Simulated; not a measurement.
## Band gap of MoSSe/MoSSe (multilayer of trigonal-prismatic sheets) from density functionals to GW

Which level of theory is worth its cost for the gap of MoSSe/MoSSe (multilayer of trigonal-prismatic sheets)?

Calculated with an electronic-structure code; density functionals, hybrids and G0W0, plane waves, PAW.

**1. The structure**

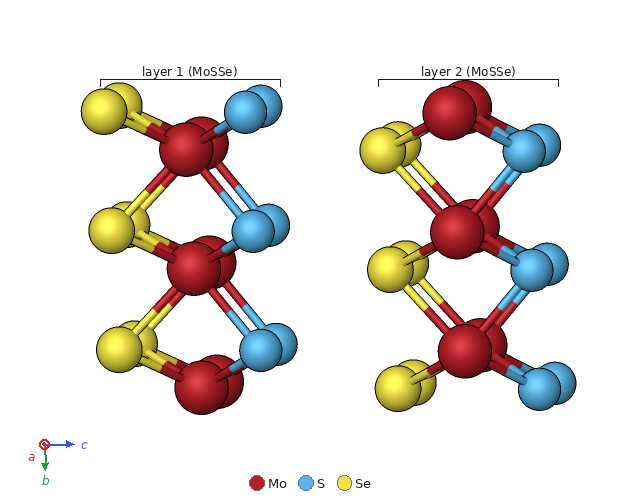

The cell as given, from the side, with the c axis across the page (molybdenum red, sulfur blue, selenium yellow). 2×3×1 cells are drawn.

The cell holds 6 atoms: 2 Mo, 2 S and 2 Se. Its edges and angles: a = 3.214 Å, b = 3.214 Å, c = 42.100 Å, α = 90.0°, β = 90.0°, γ = 120.0°. Regions: layer 1 (MoSSe), 3 atoms (1 Mo, 1 S and 1 Se); layer 2 (MoSSe), 3 atoms (1 Mo, 1 S and 1 Se). Vacuum lies along c.

The structure was relaxed with PBE-D3(BJ). The runs that relaxed it are not among those shown. The Coulomb interaction is cut off across the vacuum.

**2. PBE on the 9×9×1 mesh**

The cheap functional maps the bands first; the places of the edges decide which points the dearer methods must see.

This step: DFT, PBE, plane waves, PAW; PAW set soft_1.

Contents of input.yaml:

```yaml
crystal:
  lattice:
    - [3.2141755391, 0.0, 0.0]
    - [-1.6070877696, 2.7835576691, 0.0]
    - [0.0, 0.0, 42.1]
  atoms:
    - { symbol: Mo, position: [0.3333333333, 0.6666666667, 0.4283085955] }
    - { symbol: S, position: [0.6666666667, 0.3333333333, 0.4647257967] }
    - { symbol: Se, position: [0.6666666667, 0.3333333333, 0.387709423] }
    - { symbol: Mo, position: [0.6666666667, 0.3333333333, 0.5758480791] }
    - { symbol: S, position: [0.3333333333, 0.6666666667, 0.612290577] }
    - { symbol: Se, position: [0.3333333333, 0.6666666667, 0.5352626434] }
  periodic: [true, true, false]
kpoints:
  mp_grid: { grid: [9, 9, 1] }
  band_path:
    path:
      - [0, 0, 0]
      - [0.5, 0, 0]
      - [0.3333333333333, 0.3333333333333, 0]
      - [0, 0, 0]
    npoints: 10
hamiltonian:
  xc: pbe
  pseudopotentials: { kind: paw, paw: { folder: soft_1 } }
scf:
  occupations: { method: fermi_dirac, width: 0.02 }
  n_extra_bands: 6
output:
  eigenvalues: true
  write_density: true
  write_potential: true
  elf: true
  volumetric_format: npy
```

Launch:

```bash
> dft run input.yaml --threads 2 --pin off --max-ram 73728MiB --backend cuda --events-out ev --progress --plain --runs-dir out --devices 1 --max-vram 13GiB
```

Numbers of over 12 decimals in the logs are rounded to 6 here.

The program printed:

```text
scf.n_extra_bands = 6 over 36 filled bands (N_el = 72.0): the run solves 42 bands
GPUs: using 1 of 1 available (devices: 1).
Engine: dft, x86_64-unknown-linux-gnu
Pseudopotentials: kind: paw
Pseudopotential: Mo, paw, valence charge 14, recommended cutoff 420 eV (normal), soft_1/Mo.paw
Pseudopotential: S, paw, valence charge 6, recommended cutoff 420 eV (normal), soft_1/S.paw
Pseudopotential: Se, paw, valence charge 16, recommended cutoff 420 eV (normal), soft_1/Se.paw
Functional definition: PBE
  parameter kappa = 0.804
  parameter beta = 0.066725
  exchange = pbe_x(kappa = kappa, mu = beta*pi^2/3)
  correlation = pbe_c(beta = beta)
device memory: the entry about to start is reckoned to put 4.3 GiB on a device that reports 33.2 GiB free (of which the cap on the GPU budget leaves the run 13.0 GiB)
GPU FFT provider: cuFFT
GPU libraries: cuBLAS 13.8.2, cuFFT 12.4.0, cuSOLVER 12.3.4
Crystal: 6 atoms, lattice volume = 376.662 Å³
Basis set: ecut = 420 eV, 7473 PW (Γ)
Bands: 42, of which v1, the nominal top of the filled ones, is band 36 counted from 1 (35 counted from 0)
Symmetry: 6 space group operations
Space group: P3m1 (ITA 156), of the structure as read, at distance tolerance 7.2e-5 Å
k-points: 12 of 81 (time reversal used)
Non-local potential: Mo, projectors of the file, l = 0: 3, l = 1: 2, l = 2: 2, l = 3: 1
Non-local potential: S, projectors of the file, l = 0: 2, l = 1: 2, l = 2: 1
Non-local potential: Se, projectors of the file, l = 0: 2, l = 1: 2, l = 2: 3, l = 3: 1
PAW form: soft (Blöchl's): semilocal exchange-correlation on the pseudo side does not see the compensation charge
PAW one-centre angular grid: Mo, 590 points (default); XC on 64 Gauss nodes
PAW one-centre angular grid: S, 110 points (default); XC on 64 Gauss nodes
PAW one-centre angular grid: Se, 590 points (default); XC on 64 Gauss nodes
Initial density: superposition of atomic densities (neutral atoms: chi_scale 0, normalization atom)
Initial wavefunctions: pseudopotential atomic-orbital guess
GPU buffer pool allocated for 165888 grid points (all kernels)
GPU transforms: local potential and band sums: pruned to the plane-wave sphere, on 24×24×288
Functional: x = pbe(κ = 0.804, μ = 0.219515), c = pbe(β = 0.066725)
SCF iter   1: F=—  HF=-22661.419807 eV  |F-HF|=—  |Δ(HF+E_count)|=         —  Δρ=4.30e-2  dr2=1.09e1  ethr=3.10e-3  ⟨swp⟩=15.8  Hψ=3330  notcnv=0
preconditioner: auto → Resta (q_TF=auto, 2.071 Å⁻¹)  ε∞=2.9  [insulator: Δε(μ)=1.226 eV  Ē_g=8.349 eV  σ=0.020 eV  W_gap=1.00  n_scr=26 (ndim 8)  ℏωp=11.5 eV  f_vac=0.687  D(μ)=0.00/eV (n_scr^D=0)  ε∞_Penn≈2.9  vacuum switching on, ρ_ref=5.1e-3 e/Å³]
SCF iter   2: F=—  HF=-22660.087882 eV  |F-HF|=—  |Δ(HF+E_count)|=    1.33e0  Δρ=2.63e-2  dr2=8.81e0  ethr=3.10e-3  ⟨swp⟩=4.9  Hψ=1421  notcnv=0  defer=18
preconditioner: auto → LDOS  [insulator: Δε(μ)=0.080 eV  Ē_g=7.271 eV  σ=0.020 eV  W_gap=0.67  n_scr=26 (ndim 8)  ℏωp=11.5 eV  f_vac=0.688  D(μ)=1.08/eV (n_scr^D=8)  ε∞_Penn≈3.5  β→1.0]
SCF iter   3: F=—  HF=-22659.371197 eV  |F-HF|=—  |Δ(HF+E_count)|=   7.17e-1  Δρ=1.30e-2  dr2=2.93e0  ethr=3.10e-3  ⟨swp⟩=4.8  Hψ=1152  notcnv=0  defer=15
SCF iter   4: F=—  HF=-22659.106075 eV  |F-HF|=—  |Δ(HF+E_count)|=   2.65e-1  Δρ=6.45e-3  dr2=1.14e0  ethr=3.10e-3  ⟨swp⟩=4.1  Hψ=979  notcnv=0  defer=14
SCF iter   5: F=—  HF=-22658.998951 eV  |F-HF|=—  |Δ(HF+E_count)|=   1.07e-1  Δρ=2.97e-3  dr2=1.17e-1  ethr=1.58e-3  ⟨swp⟩=4.1  Hψ=944  notcnv=0  defer=15
SCF iter   6: F=—  HF=-22658.999672 eV  |F-HF|=—  |Δ(HF+E_count)|=   7.22e-4  Δρ=1.84e-3  dr2=8.78e-2  ethr=1.63e-4  ⟨swp⟩=4.2  Hψ=926  notcnv=0  defer=16
SCF iter   7: F=—  HF=-22658.992207 eV  |F-HF|=—  |Δ(HF+E_count)|=   7.47e-3  Δρ=5.18e-4  dr2=5.79e-3  ethr=1.22e-4  ⟨swp⟩=2.8  Hψ=673  notcnv=0  defer=16
SCF iter   8: F=—  HF=-22658.992366 eV  |F-HF|=—  |Δ(HF+E_count)|=   1.59e-4  Δρ=2.50e-4  dr2=2.72e-4  ethr=8.04e-6  ⟨swp⟩=3.4  Hψ=1005  notcnv=0  defer=16
SCF iter   9: F=—  HF=-22658.992289 eV  |F-HF|=—  |Δ(HF+E_count)|=   7.70e-5  Δρ=1.67e-4  dr2=3.65e-4  ethr=3.78e-7  ⟨swp⟩=3.2  Hψ=1096  notcnv=0  defer=16
SCF iter  10: F=—  HF=-22658.992318 eV  |F-HF|=—  |Δ(HF+E_count)|=   2.95e-5  Δρ=7.70e-5  dr2=9.12e-5  ethr=3.78e-7  ⟨swp⟩=2.8  Hψ=800  notcnv=0  defer=15
SCF iter  11: F=—  HF=-22658.992567 eV  |F-HF|=—  |Δ(HF+E_count)|=   2.49e-4  Δρ=1.86e-5  dr2=1.97e-6  ethr=1.27e-7  ⟨swp⟩=2.9  Hψ=792  notcnv=0  defer=15
SCF iter  12: F=—  HF=-22658.992567 eV  |F-HF|=—  |Δ(HF+E_count)|=   2.85e-7  Δρ=6.13e-6  dr2=1.38e-7  ethr=2.74e-9  ⟨swp⟩=3.8  Hψ=1071  notcnv=0  defer=15
SCF iter  13: F=—  HF=-22658.992567 eV  |F-HF|=—  |Δ(HF+E_count)|=   7.06e-8  Δρ=2.72e-6  dr2=1.71e-7  ethr=1.39e-10  ⟨swp⟩=16.9  Hψ=2058  notcnv=0
SCF iter  14: F=—  HF=-22658.992567 eV  |F-HF|=—  |Δ(HF+E_count)|=  7.97e-10  Δρ=2.18e-6  dr2=1.42e-7  ethr=1.92e-10  ⟨swp⟩=2.7  Hψ=648  notcnv=0
SCF iter  15: F=-22658.992567 eV  HF=-22658.992567 eV  |F-HF|=1.70e-8  |Δ(HF+E_count)|=   1.10e-8  Δρ=1.11e-6  dr2=1.85e-8  ethr=1.39e-10  ⟨swp⟩=2.4  Hψ=1372  notcnv=0
SCF 1 converged in 15 iterations: F = -22658.992567 eV  dr2 = 1.85e-8
[...]
device memory: the entry about to start is reckoned to put 2.8 GiB on a device that reports 33.0 GiB free (of which the cap on the GPU budget leaves the run 13.0 GiB)
NSCF: frozen V_eff on 31 k-points
WARN: The output density's exchange-correlation potential varies sharply where the density is thin. Do not read a vacuum level from v_tot or v_xc, or from such a field of the output density. On a cell that repeats whose density bears no net charge and no dipole along the vacuum's axis use v_es (v_loc + v_h of the components); under efield.dipole_correction with no amplitude use v_es + v_field, which holds any externa [...]
SCF converged after 15 iterations
Free energy (F): -22658.992567 eV
Harris-Foulkes:  -22658.992567 eV  (|F-HF|=1.70e-8)
Internal energy: -22658.992567 eV  (E = F + TS)
E sigma→0 (E₀):  -22658.992567 eV
Fermi energy:    -4.709745 eV
--- Per-component energies (eV) ---
  E_band       = -2194.197052
  E_kinetic    = 1279.732189
  E_local      = -357214.354225  (includes V_loc(G=0)·N_el)
  E_nonlocal   = -343.194186
  E_hartree    = 177792.731764
  E_xc         = -702.109509
  E_vxc        = -787.895089  (∫ρ·V_xc dr)
  E_paw        = -11900.362947  (= ΣΔE_a)
  E_vpaw       = -713.942251  (= ΣTr[D̂ρ^β])
  E_aug_tail   = -0.000641  (compensation charges beyond the density's cutoff)
  E_ewald      = 168428.564988
  E_smearing   = -0.000000  (= −TS)
  E_closure    = 0.000000  (closes the sum)
  Σ components = -22658.992567   (vs F -22658.992567, Δ=0.00e0)
--- Band table (eV; the first three rows and the last of 12) ---
  k-point 0: bands = [... 32 lower, -6.4422, -6.4422, -5.7636, -5.1389, -3.0794, -3.0794, -2.7202, -2.7202, ... 2 higher]
  k-point 1: bands = [... 32 lower, -6.6693, -6.4800, -5.7595, -5.3573, -3.3961, -3.1961, -3.0531, -2.7163, ... 2 higher]
  k-point 2: bands = [... 32 lower, -6.7752, -6.7067, -6.3549, -5.8543, -3.9840, -3.4712, -3.3851, -2.8816, ... 2 higher]
  k-point 11: bands = [... 32 lower, -7.9258, -7.4354, -5.9520, -5.3112, -4.2611, -3.6187, -3.2705, -2.5695, ... 2 higher]
```

Run time: 11 s. Hardware: 1 × NVIDIA H100 80GB HBM3 (shared by 6 runs) with 2 threads of AMD EPYC 7R13 (Zen 3), shared host; peak memory 1 GiB; 16 s of CPU time.

Reading the cycles: dr2 is the Hartree energy of the density residual (eV), the measure of convergence; HF is the Harris–Foulkes estimate of the energy, which meets the free energy F at convergence.

This step gave:

| Quantity | Value |
| --- | --- |
| filled bands | 36 |
| gap | 0.8709 eV |
| valence top at | Γ |
| conduction bottom at | k = (0.167, 0.167, 0.000) |
| least direct gap | 1.050 eV |
| cell height | 42.1 Å |
| thickness between outer atoms | 9.455 Å |
| ionisation potential (top face) | 5.840 eV |
| electron affinity (top face) | 4.969 eV |

The gap is indirect, with the least direct gap 0.18 eV higher.

**3. PBE+SOC on the 9×9×1 mesh**

The many-body steps leave out spin-orbit coupling, so its effect is taken from a two-component run, with twice the bands.

This step: DFT, PBE with spin-orbit coupling, plane waves, PAW; PAW set soft_1.

input.yaml: that of step 2 with these lines changed.

```diff
@@ -17,18 +17,17 @@
     path:
-      - [0, 0, 0]
-      - [0.5, 0, 0]
-      - [0.3333333333333, 0.3333333333333, 0]
-      - [0, 0, 0]
-    npoints: 10
+      - [0.0, 0.0, 0.0]
+      - [0.5, 0.0, 0.0]
+      - [0.3333333333, 0.3333333333, 0.0]
+      - [0.1666666667, 0.1666666667, 0.0]
+    npoints: 1
 hamiltonian:
   xc: pbe
-  pseudopotentials: { kind: paw, paw: { folder: soft_1 } }
+  pseudopotentials: { kind: paw_fr, paw: { folder: soft_1 } }
 scf:
   occupations: { method: fermi_dirac, width: 0.02 }
-  n_extra_bands: 6
+  n_extra_bands: 12
+magnetization:
+  noncollinear: true
+  spin_orbit: true
 output:
   eigenvalues: true
-  write_density: true
-  write_potential: true
-  elf: true
-  volumetric_format: npy
```

The program printed:

```text
[...]
GPUs: using 1 of 1 available (devices: 1).
[...]
non-collinear run that drives no moment, with spin-orbit: no starting moment large enough to seed its density (crystal.atoms[].spin), no starting occupations that ask for one, no magnetisation constraint and no magnetic field, so the semilocal B_xc is pinned to zero
[...]
GPU FFT provider: cuFFT
GPU libraries: cuBLAS 13.8.2, cuFFT 12.4.0, cuSOLVER 12.3.4
Crystal: 6 atoms, lattice volume = 376.662 Å³
Basis set: ecut = 420 eV, 7473 PW (Γ)
Bands: 84, of which v1, the nominal top of the filled ones, is band 72 counted from 1 (71 counted from 0)
Symmetry: 6 space group operations + 6 with time reversal
[...]
k-points: 12 of 81 (time reversal used)
Projection manifold: j_resolved (fully-relativistic pseudo-atomic orbitals)
[...]
GPU buffer pool allocated for 165888 grid points (all kernels)
[...]
site 1: m = (+0.0000, +0.0000, +0.0000) μB, |m| = 0.0000 μB  (R = 0.99 Å)
  site 2: m = (+0.0000, +0.0000, +0.0000) μB, |m| = 0.0000 μB  (R = 1.04 Å)
  site 3: m = (+0.0000, +0.0000, +0.0000) μB, |m| = 0.0000 μB  (R = 0.99 Å)
  site 4: m = (+0.0000, +0.0000, +0.0000) μB, |m| = 0.0000 μB  (R = 0.99 Å)
  site 5: m = (+0.0000, +0.0000, +0.0000) μB, |m| = 0.0000 μB  (R = 1.04 Å)
Free energy (F): -22661.668615 eV
[...]
Internal energy: -22661.668615 eV  (E = F + TS)
E sigma→0 (E₀):  -22661.668615 eV
Fermi energy:    -4.705611 eV
[...]
--- Band table (eV; the first three rows and the last of 12) ---
  k-point 0: bands = [... 68 lower, -5.7600, -5.7600, -5.1290, -5.1290, -3.1290, -3.1290, -3.0435, -3.0435, ... 8 higher]
  k-point 1: bands = [... 68 lower, -5.7587, -5.7577, -5.3496, -5.3467, -3.4175, -3.4047, -3.2024, -3.1884, ... 8 higher]
  k-point 2: bands = [... 68 lower, -6.3505, -6.3388, -5.8576, -5.8406, -3.9973, -3.9664, -3.4796, -3.4724, ... 8 higher]
  k-point 11: bands = [... 68 lower, -6.0313, -5.8669, -5.3882, -5.2256, -4.2684, -4.2553, -3.6246, -3.6136, ... 8 higher]
[key lines of the parts left out:]
SCF converged after 12 iterations
Magnetization: |M| = 0.0000 μB,  M = (+0.0000, +0.0000, +0.0000) μB
```

It took 11 s on 1 × NVIDIA H100 80GB HBM3 (shared by 6 runs) with 2 threads; peak memory 1.1 GiB; 12 s of CPU time.

Numbers from this step:

```
gap                             : 0.8548 eV
valence top at                  : Γ
conduction bottom at            : k = (0.167, 0.167, 0.000)
least direct gap                : 0.9572 eV
cell height                     : 42.1 Å
thickness between outer atoms   : 9.455 Å
ionisation potential (top face) : 5.832 eV
electron affinity (top face)    : 4.977 eV
```

The gap stands −0.02 eV against PBE.

**4. HSE06 on the 9×9×1 mesh**

HSE06 mixes in a quarter of exact exchange at short range. Exchange couples all pairs of k points, which makes a full band path dear, so levels are read on the mesh and at chosen points.

This step: DFT, HSE06, plane waves, PAW; PAW set soft_1.

input.yaml: that of step 3 with these lines changed.

```diff
@@ -23,10 +23,7 @@
 hamiltonian:
-  xc: pbe
-  pseudopotentials: { kind: paw_fr, paw: { folder: soft_1 } }
+  xc: hse06
+  pseudopotentials: { kind: paw, paw: { folder: soft_1 } }
 scf:
-  occupations: { method: fermi_dirac, width: 0.02 }
-  n_extra_bands: 12
-magnetization:
-  noncollinear: true
-  spin_orbit: true
+  occupations: { method: fixed }
+  n_extra_bands: 6
 output:
```

The program printed:

```text
[...]
GPUs: using 1 of 1 available (devices: 1).
[...]
davidson cushion auto → on  (no smearing: the cushion is to keep the highest requested band from converging to the state above it; pin scf.eigensolver.cushion to override)
[...]
GPU FFT provider: cuFFT
GPU libraries: cuBLAS 13.8.2, cuFFT 12.4.0, cuSOLVER 12.3.4
Crystal: 6 atoms, lattice volume = 376.662 Å³
Basis set: ecut = 420 eV, 7473 PW (Γ)
[...]
k-point 0: bands = [... 32 lower, -6.9795, -6.9795, -6.2757, -5.5599, -2.8255, -2.8255, -2.4766, -2.4766, ... 2 higher]
  k-point 1: bands = [... 32 lower, -7.2398, -7.0489, -6.2929, -5.8043, -3.1921, -2.9552, -2.8274, -2.4417, ... 2 higher]
  k-point 2: bands = [... 32 lower, -7.4055, -7.3270, -6.9403, -6.3748, -3.8448, -3.3071, -3.1570, -2.6184, ... 2 higher]
  k-point 11: bands = [... 32 lower, -8.7257, -8.1953, -6.4046, -5.6874, -4.2471, -3.5275, -3.0208, -2.2706, ... 2 higher]
  the weakly bound empty levels are not read free of the cell's end (exact_exchange)
[key lines of the parts left out:]
Free energy (F): -22666.957381 eV
Fermi energy:    -5.559915 eV
```

The job ended after 61 s (1 × NVIDIA H100 80GB HBM3 (shared by 6 runs) with 2 threads; peak memory 2.2 GiB; 81 s of CPU time).

Numbers from this step:

```yaml
gap: 1.313 eV
valence_top_at: Γ
conduction_bottom_at: K
least_direct_gap: 1.440 eV
ionisation_potential_top_face: 6.314 eV
electron_affinity_top_face: 5.001 eV
```

The gap stands +0.44 eV against PBE, and the conduction bottom moves to (0.333, 0.333, 0.000).

**5. G0W0@PBE, 9×9×1 mesh, 500 empty bands, screening to 70 eV, PAW set soft_1 files**

Now the one-shot GW correction: screening in the RPA, then the self-energy of the levels asked for. This step takes PAW set soft_1 files.

This step: G0W0 on PBE, plane waves, PAW; PAW set soft_1.

input.yaml: that of step 4 with these lines changed.

```diff
@@ -15,11 +15,4 @@
   mp_grid: { grid: [9, 9, 1] }
-  band_path:
-    path:
-      - [0.0, 0.0, 0.0]
-      - [0.5, 0.0, 0.0]
-      - [0.3333333333, 0.3333333333, 0.0]
-      - [0.1666666667, 0.1666666667, 0.0]
-    npoints: 1
 hamiltonian:
-  xc: hse06
+  xc: pbe
   pseudopotentials: { kind: paw, paw: { folder: soft_1 } }
@@ -27,4 +20,8 @@
   occupations: { method: fixed }
-  n_extra_bands: 6
-output:
-  eigenvalues: true
+  convergence: { dr2_threshold: 1.0e-10 }
+gw:
+  n_empty_bands: 500
+  ecut_chi: 70.0
+  qp_bands: [v2, c2]
+  qp_kpoints: band_edges
+  screening: { model: contour_deformation }
```

The program printed:

```text
GPUs: using 1 of 1 available (devices: 1).
[...]
GPU FFT provider: cuFFT
GPU libraries: cuBLAS 13.8.2, cuFFT 12.4.0, cuSOLVER 12.3.4
Crystal: 6 atoms, lattice volume = 376.662 Å³
Basis set: ecut = 420 eV, 7473 PW (Γ)
Bands: 44, of which v1, the nominal top of the filled ones, is band 36 counted from 1 (35 counted from 0)
Symmetry: 6 space group operations
[...]
k-points: 12 of 81 (time reversal used)
[...]
1    38     -3.1961   -13.9836    -3.9927   -18.6091  0.7224    -2.5501    -2.5633  root
[...]
11    35     -5.9520   -18.9921     0.5040   -18.6194  0.7259    -5.8210    -5.8208  root
    11    36     -5.3112   -18.9682     0.4823   -18.6213  0.7261    -5.1762    -5.1759  root
    11    37     -4.2612   -16.1114    -3.6406   -20.4647  0.7210    -3.5357    -3.5485  root
    11    38     -3.6187   -16.1063    -3.6524   -20.4768  0.7204    -2.8878    -2.9006  root
[key lines of the parts left out:]
SCF converged after 18 iterations
Free energy (F): -22658.992567 eV
Fermi energy:    -5.138857 eV
```

The job ended after 2.5 min (1 × NVIDIA H100 80GB HBM3 (shared by 6 runs) with 2 threads; peak memory 2.6 GiB; 4.1 min of CPU time).

Numbers from this step:

- bands summed: 536
- plane waves in the screening matrix: 489
- G0W0 gap on the mesh: 1.438 eV
- k of the valence top: 0, 0, 0
- k of the conduction bottom: 0.1111, 0.2222, 0
- starting gap on the mesh: 0.8777 eV
- least direct G0W0 gap on the computed points: 1.627 eV

The gap on the mesh goes from 0.88 eV to 1.44 eV, a correction of +0.56 eV, though a band edge has moved to another state.

**6. Gap and cost by level**

Times are wall times on 1 × NVIDIA H100 80GB HBM3 (shared by 6 runs) with 2 threads of AMD EPYC 7R13 (Zen 3), shared host, good to a factor of about two. G0W0 rows are gaps on the mesh, lowered by the amount that the mesh misses the start's edges, a rough step that assumes the same correction there, and left as they are where G0W0 moved an edge. Each GW time includes its own self-consistent start, and the row with a band path holds that path's cost.

```tsv
level	mesh	empty bands, cutoff	gap (eV)	least direct gap (eV)	time
PBE	9×9×1	-	0.87	1.05	11 s
PBE+SOC	9×9×1	-	0.85	0.96	11 s
HSE06	9×9×1	-	1.31	1.44	61 s
G0W0@PBE	9×9×1	500, 70 eV	1.44	-	2.5 min
```

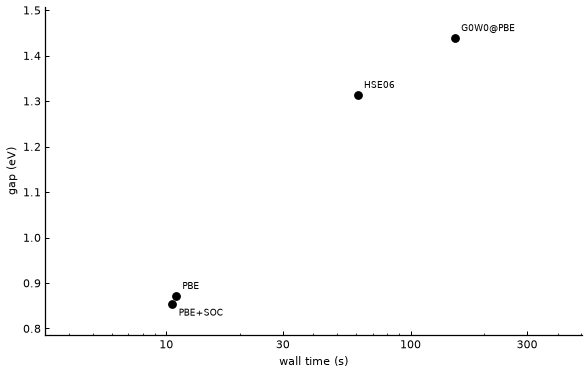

Gap against wall time for each level.

**7. Summary of results**

```yaml
pbe: 0.87 eV
pbe_soc: 0.85 eV
hse06: 1.31 eV
g0w0_pbe: 1.44 eV (536 bands)
how_g0w0_is_read: gap on the mesh, lowered by the amount that the mesh misses the start's edges, a rough step that assumes the same correction there
known_limits: not at the basis limit; coarse mesh for a sheet; no spin-orbit coupling
```

The lowest rung within 0.25 eV of G0W0@PBE is HSE06 (1.31 eV). Of the functionals, HSE06 lies nearest G0W0@PBE (−0.13 eV), at 0.40 times its time. Spin-orbit coupling changes the PBE gap by −0.02 eV; only rows marked SOC hold it. G0W0 puts an edge on another state, which the coupling can shift by another amount. Bands and cutoff are finite, so the gap is not at the basis limit. The miss can reach some tenths of an eV and take either sign; the mesh is an error of its own. The mesh in the plane is coarse for a sheet; gap and any exciton binding can still move on denser ones.

[Paths, hosts, dates, memory and timing lines, banners, echoed tables and standing remarks are left out of the program output.]

[Logs are printed without paths, hosts, clocks, repeated set-up lines and the standing remarks that a program may print on its own settings, such as how far it seeks lower states.]

[Runs of the session that timed out or met a known fault of the program may be left out.]

[Cells called generated may have been cut or substituted from an entry of the Crystallography Open Database or the Materials Project.]

[Hosts, paths, dates, database ids (printed as entryN), source tags and the programs' standing remarks are cut or masked in the printed files.]
